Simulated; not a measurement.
## Run report: NaMgGaO₃, single-point calculation

NaMgGaO₃ (C2/c, 12 atoms in the cell), computed with DFT with r2SCAN, PAW plane waves, no spin polarisation.

The structure is a generated one, with these elements put on the sites of a known structure type; it need not be a known phase. Figures and captions count atoms from 1; the log counts them from 0 in places.

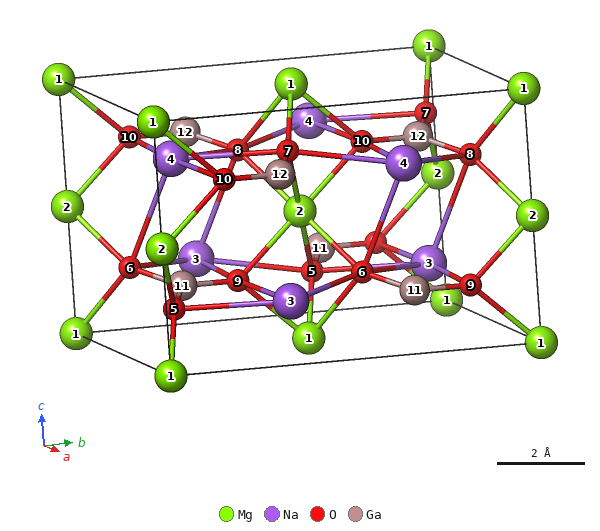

*The input geometry (ball-and-stick view of the cell 2 times as large as that of the calculation, set on its symmetry axes, seen slightly off an axis; atoms are numbered from 1 in the order of the input).*

### Results in brief

- outcome: converged
- space group (tolerance 0.01 Å): C2/c (15)
- electrons treated: 100
- free energy: −17817.0410 eV
- Fermi energy: 7.288 eV
- pressure: 55.09 GPa
- largest force (length of the vector): 26.339 eV/Å
- hardware: 1 thread of Intel Xeon (Sapphire Rapids), 10 GiB of memory available, shared host
- wall time: 46 s
- peak memory: 1 GiB

### Input
```yaml
crystal:
  lattice:
    - [5.360545, 0.0, 0.0]
    - [2.680272, -4.705289, 0.0]
    - [0.995624, 0.0, -5.826973]
  atoms:
    - { symbol: Mg, position: [0.0, 0.0, 0.0] }
    - { symbol: Mg, position: [0.0, 0.0, 0.5] }
    - { symbol: Na, position: [0.336, 0.328, 0.75] }
    - { symbol: Na, position: [0.664, 0.672, 0.25] }
    - { symbol: O, position: [0.81533, 0.82252, 0.79396] }
    - { symbol: O, position: [0.36215, 0.82252, 0.70604] }
    - { symbol: O, position: [0.18467, 0.17748, 0.20604] }
    - { symbol: O, position: [0.63785, 0.17748, 0.29396] }
    - { symbol: O, position: [0.8206, 0.3588, 0.75] }
    - { symbol: O, position: [0.1794, 0.6412, 0.25] }
    - { symbol: Ga, position: [0.6698, 0.6604, 0.75] }
    - { symbol: Ga, position: [0.3302, 0.3396, 0.25] }
  symmetry: { tolerance: 0.0003 }
kpoints:
  mp_grid: { grid: [5, 5, 4], shift: [0, 0, 0] }
  band_path:
    path:
      - [0.0, 0.0, 0.0]
      - [0.0, -0.5, 0.0]
      - [0.0, -0.5, -0.5]
      - [0.0, 0.0, -0.5]
      - [0.0, 0.0, 0.0]
      - [-0.5, -0.5, -0.5]
      - [0.0, 0.0, 0.0]
      - [-0.5, -0.5, 0.0]
    npoints: 10
magnetization:
  spin_polarized: false
scf:
  occupations: { method: fermi_dirac }
  lower_state_search: "off"
  max_iter: 200
hamiltonian:
  pseudopotentials: { kind: paw }
  xc: r2scan
basis:
  ecutwfc: 500
  fft_grid_basis: typed
output:
  forces: true
  stress: true
  eigenvalues: true
  populations: true
  elf: true
  write_potential: true
  volumetric_format: npy
  dos:
    e_range: [-12, 8]
    de: 0.05
    projected: { site_lists: { Ga: [Ga], Mg: [Mg], Na: [Na], O: [O] } }
checkpoint:
  read: saved_state
```

Launch command:
```bash
dft run input.yaml --threads 1 --pin off --max-ram 2560MiB --backend cpu --events-out ev --progress --plain --runs-dir out
```

### Output
```
Engine: dft, x86_64-unknown-linux-gnu
Pseudopotentials: kind: paw
Pseudopotential: Mg, paw, valence charge 10, recommended cutoff 500 eV (meta_gga), Mg.paw
Pseudopotential: Na, paw, valence charge 9, recommended cutoff 500 eV (meta_gga), Na.paw
Pseudopotential: O, paw, valence charge 6, recommended cutoff 500 eV (meta_gga), O.paw
Pseudopotential: Ga, paw, valence charge 13, recommended cutoff 500 eV (meta_gga), Ga.paw
Functional definition: r2SCAN
  parameter k0 = 0.174
  parameter k1 = 0.065
  parameter a1 = 4.9479
  exchange = r2scan_x(k0 = k0, k1 = k1, a1 = a1)
  correlation = r2scan_c
Crystal: 12 atoms, lattice volume = 146.973 Å³
Basis set: ecut = 500 eV, 3731 PW (Γ), exchange–correlation on 160×160×180 points (64 copies of the dense FFT grid, shifted against one another)
Bands: 62, of which v1, the nominal top of the filled ones, is band 50 counted from 1 (49 counted from 0)
Symmetry: 4 space group operations
Space group: C2/c (ITA 15), of the structure as read, at distance tolerance 1.6e-3 Å
k-points: 33 of 100
Non-local potential: Mg, projectors of the file, l = 0: 3, l = 1: 2, l = 2: 1
Non-local potential: Na, projectors of the file, l = 0: 3, l = 1: 2, l = 2: 1
Non-local potential: O, projectors of the file, l = 0: 2, l = 1: 2, l = 2: 1
Non-local potential: Ga, projectors of the file, l = 0: 2, l = 1: 2, l = 2: 3, l = 3: 1
PAW form: soft (Blöchl's): semilocal exchange-correlation on the pseudo side does not see the compensation charge
PAW frozen core: Mg, regenerated for the run's functional (the file was generated under x = pbe(κ = 0.804, μ = 0.2195149727645171), c = pbe(β = 0.06672455060314922))
PAW frozen core: Na, regenerated for the run's functional (the file was generated under x = pbe(κ = 0.804, μ = 0.2195149727645171), c = pbe(β = 0.06672455060314922))
PAW frozen core: O, regenerated for the run's functional (the file was generated under x = pbe(κ = 0.804, μ = 0.2195149727645171), c = pbe(β = 0.06672455060314922))
PAW frozen core: Ga, regenerated for the run's functional (the file was generated under x = pbe(κ = 0.804, μ = 0.2195149727645171), c = pbe(β = 0.06672455060314922))
PAW one-centre angular grid: Mg, 302 points (default); XC on 224 Gauss nodes
PAW one-centre angular grid: Na, 302 points (default); XC on 339 of its mesh's 2595 points in the sphere
PAW one-centre angular grid: O, 302 points (default); XC on 160 Gauss nodes
PAW one-centre angular grid: Ga, 590 points (default); XC on 160 Gauss nodes
Initial density: read from a saved state, or passed on in memory by an earlier SCF of this step, an earlier step, the calling program or the single point that the run made first
Initial wavefunctions: pseudopotential atomic-orbital guess
Functional: x = r2scan, c = r2scan; τ floored in thin density (d = 2e-4 eV/Å³)
iter 1 solved again at ethr=5.75e-7 eV; its pass at ethr=3.10e-3 eV (dr2=5.75e-4 eV) is discarded
SCF iter   1: F=-17817.040703 eV  HF=-17817.034390 eV  |F-HF|=6.31e-3  |Δ(HF+E_count)|=         —  Δρ=1.27e-3  dr2=5.41e-4  dr2_τ=1.07e-3  ethr=5.75e-7  ⟨swp⟩=3.0  Hψ=13132  notcnv=0
preconditioner: auto → Resta (q_TF=auto, 2.559 Å⁻¹)  ε∞=3.0  [insulator: Δε(μ)=2.776 eV  Ē_g=19.612 eV  σ=0.100 eV  W_gap=1.00  n_scr=42 (ndim 8)  ℏωp=27.4 eV  f_vac=0.068  D(μ)=0.00/eV (n_scr^D=0)  ε∞_Penn≈3.0]
SCF iter   2: F=-17817.040947 eV  HF=-17817.040257 eV  |F-HF|=6.90e-4  |Δ(HF+E_count)|=   5.87e-3  Δρ=6.69e-4  dr2=1.56e-4  dr2_τ=1.66e-4  ethr=5.41e-7  ⟨swp⟩=2.0  Hψ=3498  notcnv=0
SCF iter   3: F=-17817.040967 eV  HF=-17817.040956 eV  |F-HF|=1.09e-5  |Δ(HF+E_count)|=   6.99e-4  Δρ=2.00e-4  dr2=3.97e-5  dr2_τ=1.01e-5  ethr=1.56e-7  ⟨swp⟩=2.0  Hψ=3300  notcnv=0
SCF iter   4: F=-17817.041023 eV  HF=-17817.041019 eV  |F-HF|=4.09e-6  |Δ(HF+E_count)|=   6.26e-5  Δρ=5.96e-5  dr2=2.15e-6  dr2_τ=1.05e-6  ethr=3.97e-8  ⟨swp⟩=2.0  Hψ=3168  notcnv=0
SCF iter   5: F=-17817.041023 eV  HF=-17817.041023 eV  |F-HF|=2.82e-7  |Δ(HF+E_count)|=   4.49e-6  Δρ=2.20e-5  dr2=4.62e-7  dr2_τ=9.33e-8  ethr=2.15e-9  ⟨swp⟩=2.0  Hψ=3294  notcnv=0
SCF iter   6: F=-17817.041023 eV  HF=-17817.041023 eV  |F-HF|=5.25e-8  |Δ(HF+E_count)|=   3.42e-8  Δρ=5.70e-6  dr2=1.69e-8  dr2_τ=9.13e-9  ethr=1.00e-10  ⟨swp⟩=10.5  Hψ=15060  notcnv=0
SCF 1 converged in 6 iterations: F = -17817.041023 eV  dr2 = 1.69e-8
  greatest PAW one-centre occupation: 1.000 electrons in one spin orbital (limit 2), on the Na atom at site 3 (counted from 0), in its partial waves of l = 0
```

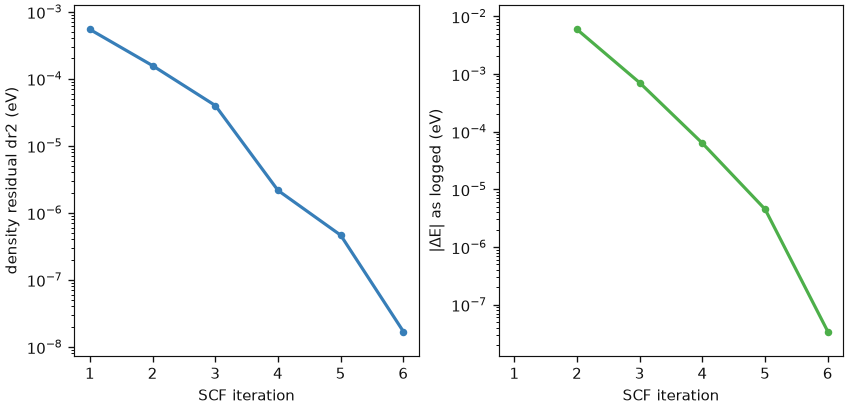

*Convergence of the self-consistent field: density residual dr2 and size of the energy change against the SCF iteration.*

The residual falls at every step.

```
NSCF: frozen V_eff on 71 k-points
SCF converged after 6 iterations
Free energy (F): -17817.041023 eV
Harris-Foulkes:  -17817.041023 eV  (|F-HF|=5.25e-8)
Internal energy: -17817.041023 eV  (E = F + TS)
E sigma→0 (E₀):  -17817.041023 eV
Entropy (-TS):   -0.000000 eV (-0.000 meV/atom)
Fermi energy:    7.287739 eV
--- Per-component energies (eV) ---
  E_band       = -1317.238536
  E_kinetic    = 1725.125006
  E_local      = -12163.685445  (includes V_loc(G=0)·N_el)
  E_nonlocal   = 1583.159043
  E_hartree    = 4851.310952
  E_xc         = -708.835738
  E_vxc        = -967.202929  (∫ρ·V_xc dr)
  E_paw        = -6099.532326  (= ΣΔE_a)
  E_vpaw       = -1262.587540  (= ΣTr[D̂ρ^β])
  E_aug_tail   = 0.006282  (compensation charges beyond the density's cutoff)
  E_vtau       = 65.326038  (kinetic-family band-sum trace: ∫τ·v_τ [+ j·A + Jᵃ·Aᵃ] dr)
  E_ewald      = -7002.986062
  E_core_change = -1.602736  (= ΣΔE_core)
  E_smearing   = -0.000000  (= −TS)
  E_closure    = -0.000000  (closes the sum)
  Σ components = -17817.041023   (vs F -17817.041023, Δ=0.00e0)
--- Forces (eV/Å), atoms counted from 1 ---
  atom   1  Mg     0.00000000     0.00000000     0.00000000
  atom   2  Mg    -0.00000000     0.00000000     0.00000000
  atom   3  Na     0.00000001     0.10416853     0.00000000
  atom   4  Na    -0.00000001    -0.10416853    -0.00000000
  atom   5  O     14.83982004    -9.03166590    -2.97597736
  atom   6  O    -14.83982100    -9.03166432     2.97597736
  atom   7  O    -14.83982004     9.03166590     2.97597736
  atom   8  O     14.83982100     9.03166432    -2.97597736
  atom   9  O      0.00000140    26.33856784     0.00000000
  atom  10  O     -0.00000140   -26.33856784    -0.00000000
  atom  11  Ga    -0.00000044    -8.27944609    -0.00000000
  atom  12  Ga     0.00000044     8.27944609     0.00000000
  max |Σ_I F_I| component: 0.00e0 eV/Å
--- Stress (GPa, compression-positive) ---
       71.724086       0.000002     -15.399270
        0.000002     101.044333       0.000001
      -15.399282       0.000001      -7.499476
  P = ⅓ Tr σ = 55.0896 GPa (550.896 kbar)
--- Band table (eV; the first three rows and the last of 33) ---
  k-point 0: bands = ["-70.8062", "-70.8036", "-47.5142", "-47.5139", "-35.9307", "-35.9297", "-35.9184", "-35.9180", "-35.8937", "-35.8563", "-18.0130", "-18.0056", "-17.9011", "-17.8964", "-17.8924", "-17.8887", "-14.9618", "-14.7872", "-13.7332", "-13.7316", "-13.4493", "-13.4175", "-7.4941", "-7.4826", "-7.3249", "-7.3179", "-7.0880", "-6.9221", "-6.7366", "-6.7058", "-6.5991", "-6.5712", "-0.5279", "-0.2273", "0.5708", "1.5955", "1.6510", "1.7596", "1.8259", "2.6554", "3.6391", "3.6526", "4.1003", "4.1482", "4.8973", "4.9940", "5.3246", "5.5050", "5.7275", "5.7286", "8.5086", "12.5881", "12.7740", "13.2032", "14.8505", "14.9201", "15.0008", "15.1334", "15.4481", "15.7510", "15.8614", "16.2308"]
  k-point 1: bands = ["-70.8059", "-70.8040", "-47.5142", "-47.5139", "-35.9303", "-35.9296", "-35.9183", "-35.9182", "-35.8885", "-35.8619", "-18.0128", "-18.0076", "-17.9005", "-17.8973", "-17.8917", "-17.8892", "-14.9343", "-14.8109", "-13.7337", "-13.7325", "-13.4452", "-13.4228", "-7.4929", "-7.4848", "-7.3226", "-7.3176", "-7.0647", "-6.9475", "-6.7323", "-6.7106", "-6.5946", "-6.5750", "-0.4930", "-0.2951", "0.8258", "1.5092", "1.5551", "1.8352", "1.8855", "2.2499", "3.6840", "3.6870", "4.1355", "4.1713", "4.9109", "4.9772", "5.3710", "5.5300", "5.6815", "5.7169", "9.1730", "11.8008", "12.8656", "13.0963", "13.9514", "14.3890", "14.8299", "15.6839", "15.7289", "15.8783", "16.2716", "16.6640"]
  k-point 2: bands = ["-70.8049", "-70.8049", "-47.5141", "-47.5141", "-35.9297", "-35.9297", "-35.9184", "-35.9184", "-35.8754", "-35.8754", "-18.0111", "-18.0111", "-17.8990", "-17.8990", "-17.8904", "-17.8904", "-14.8707", "-14.8707", "-13.7339", "-13.7339", "-13.4347", "-13.4347", "-7.4894", "-7.4894", "-7.3189", "-7.3189", "-7.0072", "-7.0072", "-6.7218", "-6.7218", "-6.5845", "-6.5845", "-0.4055", "-0.4055", "1.4304", "1.4304", "1.5089", "1.5089", "1.8955", "1.8955", "3.7352", "3.7352", "4.1745", "4.1745", "4.9423", "4.9423", "5.4912", "5.4912", "5.6655", "5.6655", "10.6238", "10.6238", "12.4899", "12.4899", "14.1586", "14.1586", "15.0180", "15.0180", "16.1474", "16.1474", "16.8157", "16.8157"]
  k-point 32: bands = ["-70.8059", "-70.8040", "-47.5141", "-47.5140", "-35.9303", "-35.9296", "-35.9183", "-35.9182", "-35.8885", "-35.8619", "-18.0114", "-18.0099", "-17.9092", "-17.9058", "-17.8961", "-17.8921", "-14.7745", "-14.7582", "-13.7802", "-13.7196", "-13.5364", "-13.4949", "-7.4958", "-7.4871", "-7.3246", "-7.3180", "-6.9901", "-6.9166", "-6.8789", "-6.8421", "-6.6937", "-6.6503", "0.4675", "0.7185", "1.1733", "1.3397", "1.5719", "2.0218", "2.2204", "2.4731", "3.3579", "3.5947", "3.8884", "4.0852", "4.2579", "4.3569", "4.4260", "4.7048", "5.1857", "5.2927", "11.0694", "11.5763", "12.4003", "12.8235", "13.2116", "14.6394", "15.2498", "15.4474", "16.4312", "16.9472", "17.2786", "17.5584"]
--- Löwdin populations: 12 sites ---
  site symbol       q [e]
     0     Mg      8.3672
     1     Mg      8.3672
     2     Na      8.1721
     3     Na      8.1721
     4      O      7.0369
     5      O      7.0369
     6      O      7.0369
     7      O      7.0369
     8      O      7.0168
     9      O      7.0168
    10     Ga     12.0682
    11     Ga     12.0682
  spilling = 0.006038 (of n_electrons = 100.000000)
```

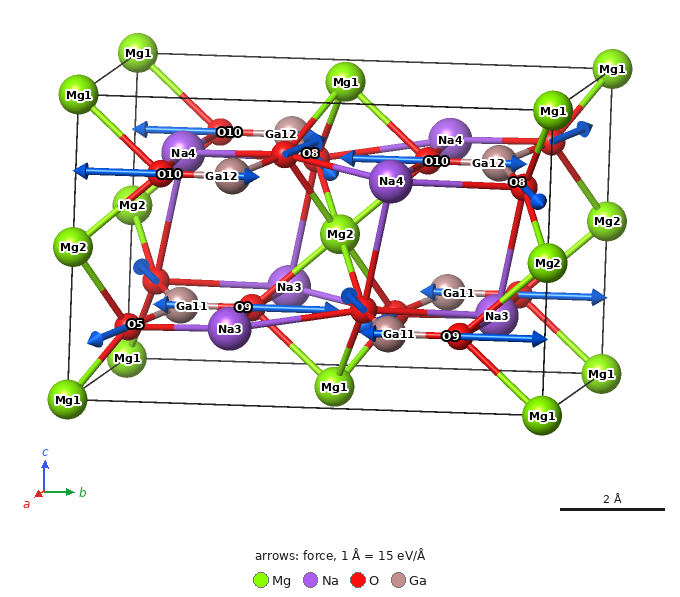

*Forces on the atoms as blue arrows (ball-and-stick view of the cell 2 times as large as that of the calculation, set on its symmetry axes, seen slightly off an axis; atoms are numbered from 1 in the order of the input); the smallest are left out.*

The largest act on O9, O10 (26.34 eV/Å); O5, O6, O7, O8 (17.63 eV/Å); Ga11, Ga12 (8.28 eV/Å). The geometry is not a stationary point of this energy.

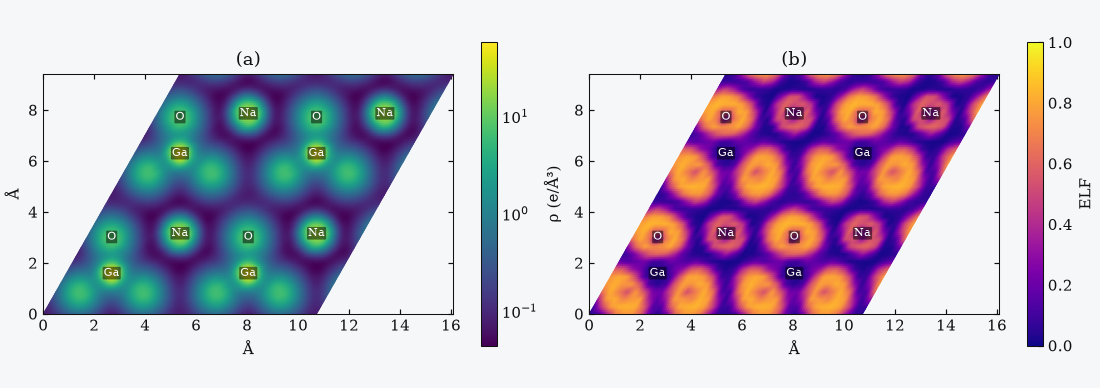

*(a) valence pseudo-density; (b) electron localisation function on the plane of lattice vectors 1 and 2 of the input at fractional height 0.250 along vector 3, 2 × 2 cells, interpolated from points about 0.3 Å apart.*

The plane passes within 0.2 Å of Na, O and Ga sites. The density in this plane falls to 0.046 e/Å³ at its lowest. The fields are smooth PAW fields, not the true ones close to the nuclei.
